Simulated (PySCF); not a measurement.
## Electronic structure of C5H3NP2 in real space

Input

```
{"job": {"kind": "nmr", "xc": "PBE0", "basis": "pcSseg-1"}, "charge": 0, "multiplicity": 1}
N      3.971480    -0.041597    -0.181374
C      2.824261    -0.029555    -0.131332
C      1.417217    -0.014813    -0.067398
P      0.720612     1.573745     0.176459
C     -0.978234     1.233792     0.206539
C     -1.619312     0.017325     0.071743
C     -1.018910    -1.212289    -0.119362
P      0.667960    -1.587926    -0.245944
H     -1.603719     2.107181     0.350691
H     -2.702844     0.028993     0.120001
H     -1.673086    -2.072186    -0.205987
```

Run with:

```sh
OMP_NUM_THREADS=1 python probes_run.py task.json out
```

Geometry: GFN2-xTB.

Level of theory: PBE0/pcSseg-1, SCF density, gas phase, non-relativistic in PySCF 2.14.0.

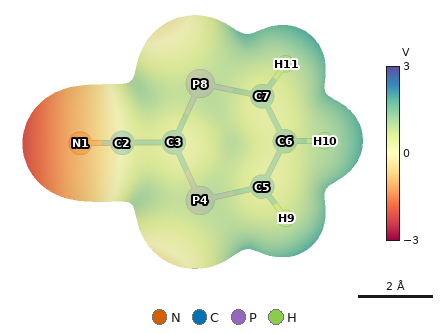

Figure 1. The molecular electrostatic potential painted on the density surface at 0.004 e/bohr³, seen across its widest extent; red is negative and blue positive.

Q: Describe the electrostatic potential map.

A: The most negative region (about −2.1 V, or −48 kcal/mol for a unit charge) lies over N1, the most positive (about +1.9 V, or +44 kcal/mol for a unit charge) over H9, H10 and H11. N1 is a likely acceptor of a hydrogen bond.

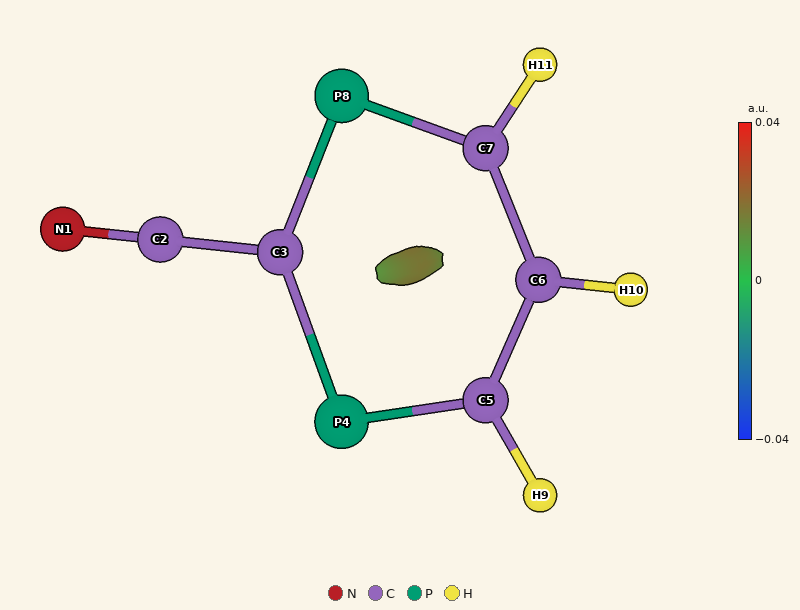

Figure 2. Non-covalent interaction (NCI) plot: the surface where the reduced density gradient is 0.5, for densities under 0.05 a.u., coloured by sign(λ₂)ρ; seen at a tilt.

Q: Which non-covalent interactions does the plot reveal?

A: Inside the ring or cage of C3, P4, C5, C6, C7 and P8: steric crowding (red).

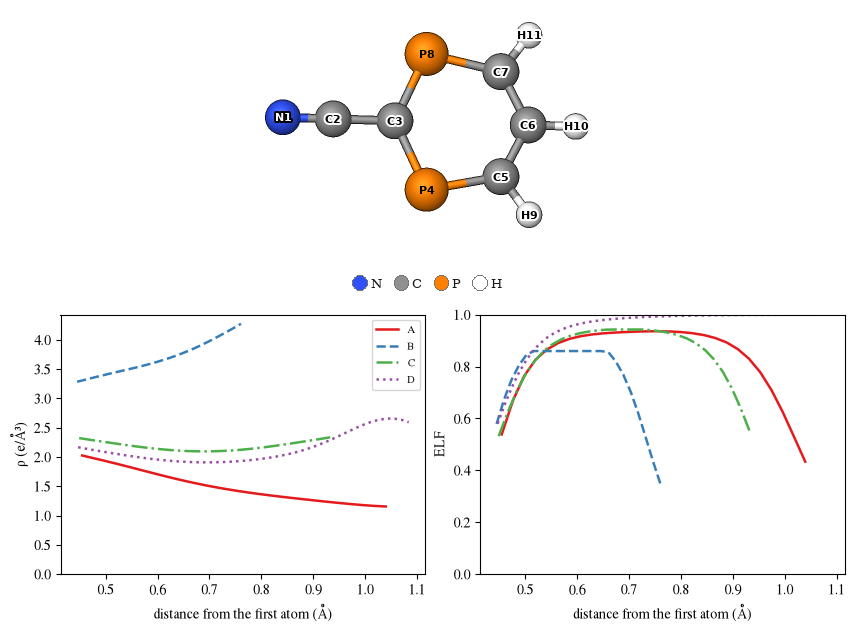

Figure 3. Total electron density and electron localisation function along straight lines between neighbouring atoms. The curves leave out the atomic cores. The structure is drawn too.

Q: Which curve belongs to which contact (C–C, C–H, C–N and C–P)? The first atom named is at distance zero.

A: Curve A: C–P (1.73 Å): ρ is about 1.3 e/Å³ halfway; the ELF peaks at about 0.95 between the atoms (localised, covalent bonding). Curve B: C–N (1.15 Å): the density is about 3.6 e/Å³ at the midpoint; the ELF peaks at about 0.85 between the atoms: a multiple bond. Curve C: C–C (1.38 Å): ρ at the midpoint is about 2.1 e/Å³; the ELF peaks at about 0.95 between the atoms, as expected for localised, covalent bonding. Curve D: C–H (1.08 Å): ρ at the midpoint is about 2 e/Å³; the ELF climbs to about 1 towards the hydrogen, as it does in any bond to H (a covalent bond by its length).

Time and hardware: the PBE0/pcSseg-1 NMR shielding run behind this (11 atoms in its input) took 81 s of wall time on one thread (processor not recorded).
